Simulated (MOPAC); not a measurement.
**Frequency calculation, with input and output: CH2NOSn**

- system: CH2NOSn, multiplicity 2, SMILES O=C=[N][SnH2]
- method: MNDO, unrestricted (MOPAC 23.2.5)

The geometry was optimised with MNDO.

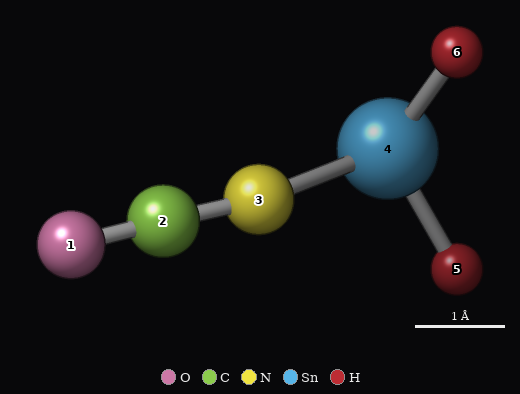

Fig. 1: The structure (ball-and-stick view, seen at a tilt; atoms are numbered from 1 in the order of the input). Sticks mark near contacts. Bond lengths as drawn: C–N 1.21 Å, C–O 1.19 Å, H–Sn 1.61 Å and N–Sn 1.94 Å.

Results in brief:

| quantity | value |
| --- | --- |
| outcome | converged |
| heat of formation | 20.59 kcal/mol |
| basis functions | 18 |
| zero-point energy | 0.026153 hartree |
| wavenumbers, lowest and highest | 65 and 2559 cm⁻¹ |
| hardware | 1 thread of Arm Neoverse N1, 98 GiB of memory available, shared host |
| peak memory | 0.082 GiB |

Remarks:

MOPAC's energies along a path are heats of formation.

The input (run.mop):
```
CHARGE=0 FORCE THERMO(298,398,100) DOUBLET MNDO AUX(PRECISION=6) T=10M THREADS=1
MNDO frequencies

O      1.752674 1    -2.059048 1     1.246742 1
C      1.032405 1    -1.253698 1     0.736353 1
N      0.342734 1    -0.398725 1     0.234513 1
Sn    -1.054282 1     0.593897 1    -0.665939 1
H     -0.312651 1     1.234046 1    -1.941036 1
H     -1.590400 1     1.611704 1     0.457537 1
```

Launch command:
```bash
mopac run.mop
```

Output:
```
MOPAC v23.2.5
MNDO CALCULATION RESULTS

 *  MNDO       - The MNDO Hamiltonian to be used
 *  DOUBLET    - SPIN STATE DEFINED AS A DOUBLET
 *
 *
 *
 *                 CHARGE ON SYSTEM = 0
 *
 *
 *
 *  FORCE      - FORCE CALCULATION SPECIFIED
 *  THREADS=1  - MULTI-THREADING NOT USED
 *  AUX        - OUTPUT AUXILIARY INFORMATION
 *  THERMO     - THERMODYNAMIC QUANTITIES TO BE CALCULATED
CHARGE=0 FORCE THERMO(298,398,100) DOUBLET MNDO AUX(PRECISION=6) T=10M THREADS=1
 MNDO frequencies

   ATOM   CHEMICAL          X               Y               Z
  NUMBER   SYMBOL      (ANGSTROMS)     (ANGSTROMS)     (ANGSTROMS)

     1       O          1.75267400  *  -2.05904800  *   1.24674200  *
     2       C          1.03240500  *  -1.25369800  *   0.73635300  *
     3       N          0.34273400  *  -0.39872500  *   0.23451300  *
     4      Sn         -1.05428200  *   0.59389700  *  -0.66593900  *
     5       H         -0.31265100  *   1.23404600  *  -1.94103600  *
     6       H         -1.59040000  *   1.61170400  *   0.45753700  *

          CARTESIAN COORDINATES

    NO.       ATOM           X           Y           Z

     1         O          1.7527     -2.0590      1.2467
     2         C          1.0324     -1.2537      0.7364
     3         N          0.3427     -0.3987      0.2345
     4        Sn         -1.0543      0.5939     -0.6659
     5         H         -0.3127      1.2340     -1.9410
     6         H         -1.5904      1.6117      0.4575

           Empirical Formula: C H2 N O Sn  =     6 atoms

      MOLECULAR POINT GROUP   :   Cs

 DOUBLET STATE CALCULATION

          UHF CALCULATION, NO. OF ALPHA ELECTRONS =   11
                           NO. OF BETA  ELECTRONS =   10

          HEAT OF FORMATION =      20.588978 KCALS/MOLE

          CARTESIAN COORDINATE DERIVATIVES

   NUMBER  ATOM         X            Y            Z

     1       O      0.000613     0.000822    -0.001488
     2       C     -0.007860    -0.001406     0.003009
     3       N      0.006444     0.001168     0.000061
     4      Sn      0.001365    -0.002704    -0.012457
     5       H      0.000703     0.003833     0.005736
     6       H     -0.001264    -0.001712     0.005138

 DIPOLE           X         Y         Z       TOTAL
 POINT-CHG.     4.171    -1.702    -0.001     4.505
 HYBRID        -1.153     1.083     0.001     1.582
 SUM            3.018    -0.619    -0.000     3.081

          GRADIENT NORM =   0.01904

          MOLECULAR WEIGHT =  162.72

          ROTATIONAL CONSTANTS IN CM(-1)

          A =    3.11142168   B =    0.04680563   C =    0.04652533

           PRINCIPAL MOMENTS OF INERTIA IN UNITS OF 10**(-40)*GRAM-CM**2

          A =        8.9968   B =      598.0637   C =      601.6670

          ORIENTATION OF MOLECULE IN FORCE CALCULATION

    NO.       ATOM         X         Y         Z

     1          O      -3.4888    0.2353    0.0002
     2          C      -2.2939    0.2353    0.0002
     3          N      -1.0876    0.2931    0.0002
     4         Sn       0.8081   -0.0995   -0.0001
     5          H       1.3371    0.5500    1.3725
     6          H       1.3373    0.5526   -1.3713

    FIRST DERIVATIVES WILL BE USED IN THE CALCULATION OF SECOND DERIVATIVES

          ESTIMATED TIME TO COMPLETE CALCULATION =        0.28 SECONDS

    FOR POINT-GROUP Cs   THERE ARE   2 UNIQUE SYMMETRY FUNCTIONS.

 STEP:   1 TIME =     0.01 SECS, INTEGRAL =      0.01 TIME LEFT:    599.98
 STEP:   2 TIME =     0.02 SECS, INTEGRAL =      0.02 TIME LEFT:    599.97
 STEP:   3 TIME =     0.01 SECS, INTEGRAL =      0.03 TIME LEFT:    599.96
 STEP:   4 TIME =     0.00 SECS, INTEGRAL =      0.03 TIME LEFT:    599.96
 STEP:   5 TIME =     0.01 SECS, INTEGRAL =      0.04 TIME LEFT:    599.95
 STEP:   6 TIME =     0.01 SECS, INTEGRAL =      0.05 TIME LEFT:    599.95
 STEP:   7 TIME =     0.01 SECS, INTEGRAL =      0.05 TIME LEFT:    599.94
 STEP:   8 TIME =     0.00 SECS, INTEGRAL =      0.05 TIME LEFT:    599.94
 STEP:   9 TIME =     0.01 SECS, INTEGRAL =      0.06 TIME LEFT:    599.93
 STEP:  10 TIME =     0.01 SECS, INTEGRAL =      0.07 TIME LEFT:    599.92
 STEP:  11 TIME =     0.00 SECS, INTEGRAL =      0.07 TIME LEFT:    599.92
 STEP:  12 TIME =     0.01 SECS, INTEGRAL =      0.08 TIME LEFT:    599.91
 STEP:  13 TIME =     0.01 SECS, INTEGRAL =      0.09 TIME LEFT:    599.91
 STEP:  14 TIME =     0.00 SECS, INTEGRAL =      0.09 TIME LEFT:    599.91
 STEP:  15 TIME =     0.01 SECS, INTEGRAL =      0.09 TIME LEFT:    599.90
 STEP:  16                       INTEGRAL =      0.09 TIME LEFT:    599.90
 STEP:  17                       INTEGRAL =      0.09 TIME LEFT:    599.90
 STEP:  18                       INTEGRAL =      0.09 TIME LEFT:    599.90

(To convert to Hartree/Bohr^2, multiply by (10^(-21) x N x a0^2)/(4.184 x 627.51) =  0.0642)

           FORCE MATRIX IN MILLIDYNES/ANGSTROM

                  O  1       C  2       N  3      Sn  4       H  5       H  6
 ------------------------------------------------------------------------------
     O    1  19.405242
     C    2  17.308230  33.346657
     N    3   2.460438  15.090237  20.736196
    Sn    4   0.361938   1.040380   3.237187   5.910661
     H    5   0.026255   0.088897   0.178209   2.189575   2.163628
     H    6   0.026277   0.088801   0.177739   2.188411   0.189856   2.163628

          HEAT OF FORMATION =      20.588978 KCALS/MOLE

          ZERO POINT ENERGY      16.411 KCAL/MOL

           NORMAL COORDINATE ANALYSIS (Total motion = 1 Angstrom)

   Root No.       1         2         3         4         5         6         7         8

                 1 A"      1 A'      2 A'      2 A"      3 A'      3 A"      4 A'      5 A'

                  65.2     102.2     451.5     484.2     515.2     552.8     618.3     699.5

   x  O    1    0.0000    0.0510    0.2811    0.0000    0.0134   -0.0000   -0.0059    0.0005
   y  O    1    0.0001   -0.1833    0.0296    0.0002   -0.1501   -0.0000   -0.0029   -0.0047
   z  O    1   -0.1076   -0.0002    0.0000   -0.2371   -0.0001    0.0044   -0.0000   -0.0000
   x  C    2   -0.0000    0.0496    0.2519   -0.0000    0.0131    0.0000   -0.0051   -0.0009
   y  C    2   -0.0000    0.0596   -0.0791   -0.0006    0.3776    0.0000    0.0092    0.0168
   z  C    2    0.0202    0.0001   -0.0001    0.5639    0.0004   -0.0123    0.0000    0.0000
   x  N    3   -0.0000    0.0421    0.2171    0.0000    0.0231    0.0000   -0.0035    0.0028
   y  N    3   -0.0002    0.3535   -0.1023    0.0002   -0.1443    0.0000   -0.0325   -0.0074
   z  N    3    0.2226    0.0003   -0.0001   -0.1773   -0.0001   -0.0432   -0.0000   -0.0000
   x Sn    4    0.0000   -0.0191   -0.0879    0.0000   -0.0034   -0.0000   -0.0050   -0.0036
   y Sn    4    0.0000   -0.0212    0.0161    0.0000   -0.0007   -0.0000    0.0076   -0.0062
   z Sn    4   -0.0109   -0.0000    0.0000   -0.0041   -0.0000    0.0072    0.0000   -0.0000
   x  H    5    0.1976    0.1322   -0.0618   -0.0033   -0.1421    0.4387    0.3940    0.1964
   y  H    5    0.1817   -0.1106    0.0011    0.0052   -0.0136   -0.1347   -0.2538    0.3523
   z  H    5   -0.1731   -0.0219    0.0053   -0.0062    0.0744   -0.0834   -0.0421   -0.2633
   x  H    6   -0.1976    0.1322   -0.0618    0.0033   -0.1421   -0.4387    0.3940    0.1964
   y  H    6   -0.1814   -0.1109    0.0011   -0.0052   -0.0134    0.1348   -0.2539    0.3518
   z  H    6   -0.1734    0.0216   -0.0053   -0.0062   -0.0744   -0.0832    0.0417    0.2640

   Root No.       9        10        11        12

                 6 A'      4 A"      7 A'      8 A'

                1610.0    1872.8    1949.7    2558.6

   x  O    1   -0.3778   -0.0000    0.0031   -0.2020
   y  O    1   -0.0004   -0.0000    0.0002    0.0008
   z  O    1   -0.0000   -0.0002    0.0000   -0.0000
   x  C    2    0.0427   -0.0000   -0.0030    0.5263
   y  C    2   -0.0199   -0.0000   -0.0009    0.0066
   z  C    2   -0.0000    0.0004   -0.0000    0.0000
   x  N    3    0.4762   -0.0000   -0.0032   -0.2235
   y  N    3    0.0009   -0.0000    0.0007   -0.0039
   z  N    3    0.0000    0.0011   -0.0000   -0.0000
   x Sn    4   -0.0095    0.0000   -0.0028    0.0001
   y Sn    4    0.0017    0.0000   -0.0035   -0.0006
   z Sn    4    0.0000   -0.0074   -0.0000   -0.0000
   x  H    5   -0.0047    0.1514    0.1779    0.0127
   y  H    5    0.0145    0.2039    0.2041    0.0185
   z  H    5    0.0419    0.4254    0.4121    0.0076
   x  H    6   -0.0047   -0.1515    0.1779    0.0127
   y  H    6    0.0145   -0.2047    0.2048    0.0185
   z  H    6   -0.0419    0.4250   -0.4117   -0.0076

           MASS-WEIGHTED COORDINATE ANALYSIS (NORMAL COORDINATES)

   Root No.       1         2         3         4         5         6         7         8

                 1 A"      1 A'      2 A'      2 A"      3 A'      3 A"      4 A'      5 A'

                  65.2     102.2     451.5     484.2     515.2     552.8     618.3     699.5

   x  O    1    0.0000    0.1269    0.5709    0.0000    0.0343   -0.0000   -0.0346    0.0029
   y  O    1    0.0004   -0.4562    0.0601    0.0004   -0.3850   -0.0000   -0.0166   -0.0275
   z  O    1   -0.4095   -0.0004    0.0001   -0.4175   -0.0004    0.0258   -0.0000   -0.0000
   x  C    2   -0.0000    0.1070    0.4433   -0.0000    0.0291    0.0000   -0.0255   -0.0046
   y  C    2   -0.0001    0.1286   -0.1392   -0.0008    0.8394    0.0001    0.0462    0.0842
   z  C    2    0.0666    0.0001   -0.0001    0.8602    0.0008   -0.0622    0.0000    0.0001
   x  N    3   -0.0000    0.0980    0.4126    0.0000    0.0555    0.0000   -0.0190    0.0151
   y  N    3   -0.0008    0.8230   -0.1944    0.0003   -0.3464    0.0002   -0.1766   -0.0399
   z  N    3    0.7930    0.0008   -0.0002   -0.2920   -0.0003   -0.2350   -0.0002   -0.0000
   x Sn    4    0.0000   -0.1295   -0.4865    0.0000   -0.0241   -0.0000   -0.0786   -0.0573
   y Sn    4    0.0001   -0.1434    0.0889    0.0000   -0.0051   -0.0001    0.1203   -0.0972
   z Sn    4   -0.1127   -0.0001    0.0001   -0.0196   -0.0000    0.1135    0.0001   -0.0001
   x  H    5    0.1888    0.0826   -0.0315   -0.0015   -0.0915    0.6405    0.5751    0.2850
   y  H    5    0.1736   -0.0690    0.0005    0.0023   -0.0088   -0.1966   -0.3705    0.5113
   z  H    5   -0.1654   -0.0137    0.0027   -0.0028    0.0479   -0.1218   -0.0615   -0.3822
   x  H    6   -0.1888    0.0826   -0.0315    0.0015   -0.0915   -0.6405    0.5751    0.2850
   y  H    6   -0.1733   -0.0692    0.0006   -0.0023   -0.0086    0.1969   -0.3705    0.5106
   z  H    6   -0.1657    0.0135   -0.0027   -0.0028   -0.0479   -0.1214    0.0608    0.3833

   Root No.       9        10        11        12

                 6 A'      4 A"      7 A'      8 A'

                1610.0    1872.8    1949.7    2558.6

   x  O    1   -0.6442   -0.0000    0.0177   -0.3735
   y  O    1   -0.0006   -0.0000    0.0010    0.0015
   z  O    1   -0.0000   -0.0009    0.0000   -0.0000
   x  C    2    0.0632   -0.0000   -0.0146    0.8430
   y  C    2   -0.0295   -0.0000   -0.0043    0.0105
   z  C    2   -0.0000    0.0021   -0.0000    0.0000
   x  N    3    0.7598   -0.0000   -0.0171   -0.3865
   y  N    3    0.0014   -0.0000    0.0038   -0.0068
   z  N    3    0.0000    0.0060   -0.0000   -0.0000
   x Sn    4   -0.0442    0.0000   -0.0429    0.0006
   y Sn    4    0.0080    0.0001   -0.0542   -0.0032
   z Sn    4    0.0000   -0.1135   -0.0000   -0.0000
   x  H    5   -0.0020    0.2147    0.2544    0.0059
   y  H    5    0.0062    0.2891    0.2918    0.0086
   z  H    5    0.0179    0.6032    0.5893    0.0035
   x  H    6   -0.0020   -0.2148    0.2545    0.0059
   y  H    6    0.0062   -0.2902    0.2930    0.0086
   z  H    6   -0.0179    0.6026   -0.5887   -0.0035

          DESCRIPTION OF VIBRATIONS

 VIBRATION          1    1A"         ATOM PAIR     ENERGY CONTRIBUTION    RADIAL
 FREQUENCY            65.24         N 3 -- Sn4         +24.6% (253.4%)      0.0%
 TRANSITION DIPOLE   0.2257         Sn4 -- H 5         +22.4% (241.9%)     11.1%
 TRAVEL (Ang.)       0.4142         Sn4 -- H 6         +22.4% (241.9%)     11.1%
 REDUCED MASS        6.0261         C 2 -- N 3         +18.0% (217.1%)      0.0%
 EFFECTIVE MASS     60.9909         O 1 -- C 2         +11.2% (170.7%)      0.0%
 FORCE CONSTANT      0.0151

 VIBRATION          2    1A'         ATOM PAIR     ENERGY CONTRIBUTION    RADIAL
 FREQUENCY           102.19         N 3 -- Sn4         +27.1% (250.4%)      0.1%
 TRANSITION DIPOLE   0.4465         C 2 -- Sn4         +25.3% (242.2%)     32.7%
 TRAVEL (Ang.)       0.2949         C 2 -- N 3         +22.2% (227.0%)      0.1%
 REDUCED MASS        7.5886         O 1 -- C 2         +21.9% (225.1%)      0.1%
 EFFECTIVE MASS     35.7070
 FORCE CONSTANT      0.0467

 VIBRATION          3    2A'         ATOM PAIR     ENERGY CONTRIBUTION    RADIAL
 FREQUENCY           451.50         C 2 -- Sn4         +36.0% (216.8%)     98.2%
 TRANSITION DIPOLE   2.4772         C 2 -- N 3         +24.3% (178.1%)     27.8%
 TRAVEL (Ang.)       0.1222         O 1 -- C 2         +19.6% (160.1%)     29.1%
 REDUCED MASS       10.0053         N 3 -- Sn4         +19.0% (157.3%)     99.0%
 EFFECTIVE MASS     32.1803
 FORCE CONSTANT      1.2017

 VIBRATION          4    2A"         ATOM PAIR     ENERGY CONTRIBUTION    RADIAL
 FREQUENCY           484.16         O 1 -- C 2         +40.3% ( 91.8%)      0.0%
 TRANSITION DIPOLE   2.1030         C 2 -- N 3         +32.6% ( 82.6%)      0.0%
 TRAVEL (Ang.)       0.1394         C 2 -- Sn4         +26.4% ( 74.3%)      0.0%
 REDUCED MASS        7.1655         N 3 -- Sn4          +0.7% ( 11.9%)      0.0%
 EFFECTIVE MASS     12.8609
 FORCE CONSTANT      0.9896

 VIBRATION          5    3A'         ATOM PAIR     ENERGY CONTRIBUTION    RADIAL
 FREQUENCY           515.24         O 1 -- C 2         +36.7% ( 88.7%)      0.0%
 TRANSITION DIPOLE   1.9472         C 2 -- N 3         +33.7% ( 85.1%)      0.1%
 TRAVEL (Ang.)       0.1414         C 2 -- Sn4         +25.6% ( 74.1%)      0.2%
 REDUCED MASS        6.5466         N 3 -- Sn4          +2.7% ( 24.3%)     17.6%
 EFFECTIVE MASS     12.7257
 FORCE CONSTANT      1.0240

 VIBRATION          6    3A"         ATOM PAIR     ENERGY CONTRIBUTION    RADIAL
 FREQUENCY           552.81         Sn4 -- H 5         +48.9% ( 72.4%)      1.0%
 TRANSITION DIPOLE   0.4729         Sn4 -- H 6         +48.9% ( 72.4%)      1.0%
 TRAVEL (Ang.)       0.4959         N 3 -- Sn4          +1.0% ( 10.4%)      0.0%
 REDUCED MASS        0.4960         C 2 -- Sn4          +0.4% (  6.8%)      0.0%
 EFFECTIVE MASS      1.8803
 FORCE CONSTANT      0.0893

 VIBRATION          7    4A'         ATOM PAIR     ENERGY CONTRIBUTION    RADIAL
 FREQUENCY           618.31         Sn4 -- H 5         +47.7% ( 64.0%)      0.2%
 TRANSITION DIPOLE   0.4836         Sn4 -- H 6         +47.7% ( 64.0%)      0.2%
 TRAVEL (Ang.)       0.4609         C 2 -- N 3          +1.6% ( 11.6%)      0.0%
 REDUCED MASS        0.5134         N 3 -- Sn4          +1.3% ( 10.5%)     15.3%
 EFFECTIVE MASS      1.9172
 FORCE CONSTANT      0.1156

 VIBRATION          8    5A'         ATOM PAIR     ENERGY CONTRIBUTION    RADIAL
 FREQUENCY           699.49         Sn4 -- H 6         +48.6% ( 51.7%)      0.2%
 TRANSITION DIPOLE   0.7127         Sn4 -- H 5         +48.5% ( 51.7%)      0.2%
 TRAVEL (Ang.)       0.4384         C 2 -- N 3          +1.0% (  7.4%)      1.2%
 REDUCED MASS        0.5015         O 1 -- C 2          +0.7% (  6.4%)      0.5%
 EFFECTIVE MASS      1.4463
 FORCE CONSTANT      0.1446

 VIBRATION          9    6A'         ATOM PAIR     ENERGY CONTRIBUTION    RADIAL
 FREQUENCY          1609.98         N 3 -- Sn4         +38.3% ( 75.0%)     96.2%
 TRANSITION DIPOLE   2.5731         C 2 -- N 3         +33.7% ( 70.4%)    100.0%
 TRAVEL (Ang.)       0.0751         O 1 -- C 2         +27.4% ( 63.5%)     99.8%
 REDUCED MASS        7.4258         C 2 -- Sn4          +0.5% (  8.6%)     94.9%
 EFFECTIVE MASS     14.9145
 FORCE CONSTANT     11.3406

 VIBRATION         10    4A"         ATOM PAIR     ENERGY CONTRIBUTION    RADIAL
 FREQUENCY          1872.77         Sn4 -- H 6         +50.0% ( 72.2%)     99.3%
 TRANSITION DIPOLE   0.0194         Sn4 -- H 5         +50.0% ( 72.2%)     99.3%
 TRAVEL (Ang.)       0.2655
 REDUCED MASS        0.5107
 EFFECTIVE MASS      1.2814
 FORCE CONSTANT      1.0553

 VIBRATION         11    7A'         ATOM PAIR     ENERGY CONTRIBUTION    RADIAL
 FREQUENCY          1949.69         Sn4 -- H 5         +49.9% ( 69.1%)     98.8%
 TRANSITION DIPOLE   0.3443         Sn4 -- H 6         +49.9% ( 69.1%)     98.8%
 TRAVEL (Ang.)       0.2627
 REDUCED MASS        0.5010
 EFFECTIVE MASS      1.1158
 FORCE CONSTANT      1.1221

 VIBRATION         12    8A'         ATOM PAIR     ENERGY CONTRIBUTION    RADIAL
 FREQUENCY          2558.65         C 2 -- N 3         +36.6% ( 87.4%)     99.9%
 TRANSITION DIPOLE  14.0304         O 1 -- C 2         +36.3% ( 87.1%)    100.0%
 TRAVEL (Ang.)       0.0628         C 2 -- Sn4         +24.4% ( 71.5%)     98.5%
 REDUCED MASS        6.6924         N 3 -- Sn4          +2.7% ( 23.9%)     95.5%
 EFFECTIVE MASS     12.8264
 FORCE CONSTANT     25.8141

      SYMMETRY NUMBER FOR POINT-GROUP Cs  =  1

          SYSTEM IS A GROUND STATE

 MNDO frequencies

          MOLECULE IS NOT LINEAR

          THERE ARE 12 GENUINE VIBRATIONS IN THIS SYSTEM
          THIS THERMODYNAMICS CALCULATION IS LIMITED TO
          MOLECULES WHICH HAVE NO INTERNAL ROTATIONS

                    CALCULATED THERMODYNAMIC PROPERTIES
                                          *
   TEMP. (K)   PARTITION FUNCTION   H.O.F.    ENTHALPY  HEAT CAPACITY ENTROPY
                                   KCAL/MOL   CAL/MOLE    CAL/K/MOL  CAL/K/MOL

 298.00  VIB.     0.1517D+02                  1693.4675    10.8161    11.0861
         ROT.     0.6419D+05                   888.2803     2.9808    24.9782
         INT.     0.9734D+06                  2581.7478    13.7970    36.0643
         TRA.     0.2007D+28                  1480.4672     4.9680    41.1671
         TOT.                       20.589    4062.2150    18.7650    77.2314

 298.00  VIB.     0.1517D+02                  1693.4675    10.8161    11.0861
         ROT.     0.6419D+05                   888.2803     2.9808    24.9782
         INT.     0.9734D+06                  2581.7478    13.7970    36.0643
         TRA.     0.2007D+28                  1480.4672     4.9680    41.1671
         TOT.                       20.589    4062.2150    18.7650    77.2314

 398.00  VIB.     0.3883D+02                  2889.0125    12.9673    14.5305
         ROT.     0.9907D+05                  1186.3609     2.9808    25.8407
         INT.     0.3847D+07                  4075.3735    15.9481    40.3713
         TRA.     0.3097D+28                  1977.2682     4.9680    42.6046
         TOT.                       22.579    6052.6417    20.9161    82.9759

   *: NOTE: HEATS OF FORMATION ARE RELATIVE TO THE
            ELEMENTS IN THEIR STANDARD STATE AT 298K
              (=  Standard Enthalpy of Formation).

            Hvib:  Zero-point energy is not included.
                   frequencies of less than zero cm-1 are not included.
            Hrot = (3/2)RT
            Htra = (3/2)RT + pV = (5/2)RT

            Heat capacity is Cp, not Cv

           FORCE CONSTANT IN CARTESIAN COORDINATES (Millidynes/A)

    ATOM   CHEMICAL       X               Y               Z
   NUMBER   SYMBOL  FORCE CONSTANT  FORCE CONSTANT  FORCE CONSTANT

      1       O       19.396215        0.402987        0.393377
      2       C       33.291610        1.404639        1.236644
      3       N       20.727288        0.492613        0.327942
      4      Sn        4.518015        1.632916        3.439111
      5       H        0.417050        0.481028        1.588404
      6       H        0.417102        0.483790        1.585590

 *                    *
 * JOB ENDED NORMALLY *
 *                    *

 TOTAL JOB TIME:             0.11 SECONDS

 == MOPAC DONE ==
```

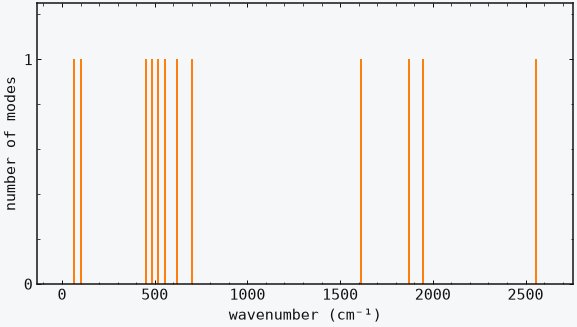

Fig. 2: Harmonic vibrational wavenumbers from the force constants; neighbouring modes closer than 11 cm⁻¹ are counted in one stick. 12 modes from 65 to 2559 cm⁻¹, none imaginary.
